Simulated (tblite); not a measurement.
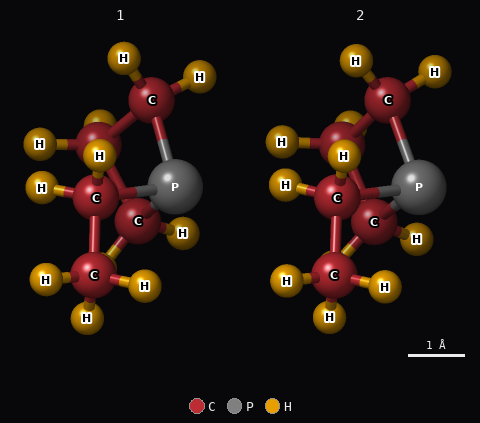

Two geometries of C5H11P, drawn at one scale. One is the start of a relaxation, the other its converged end. Style: ball-and-stick. Shown from a free direction.

Computed with GFN2-xTB geometry optimisation, gas phase (tblite). 

Question: Which geometry has the lower energy?

Answer: Structure 2 is the relaxed one. The largest move after the best rigid fit is that of an H atom, 0.19 Å. By element the largest moves are H 0.19 Å, C 0.08 Å, P 0.07 Å. Some distances before and after: C–P 1.825 → 1.868 Å, C–P 1.838 → 1.881 Å, C–C 1.562 → 1.536 Å, C–C 1.533 → 1.523 Å. Among the angles between lasting bonds that change: C–P–C 102.0° → 97.8°, C–P–C 102.5° → 98.9°, C–C–C 94.6° → 97.1°. Over 46 geometry steps the energy falls by 16.5 kJ/mol. Cost: 0.19 s on 1 thread of Arm Neoverse V2, with other jobs on the host.
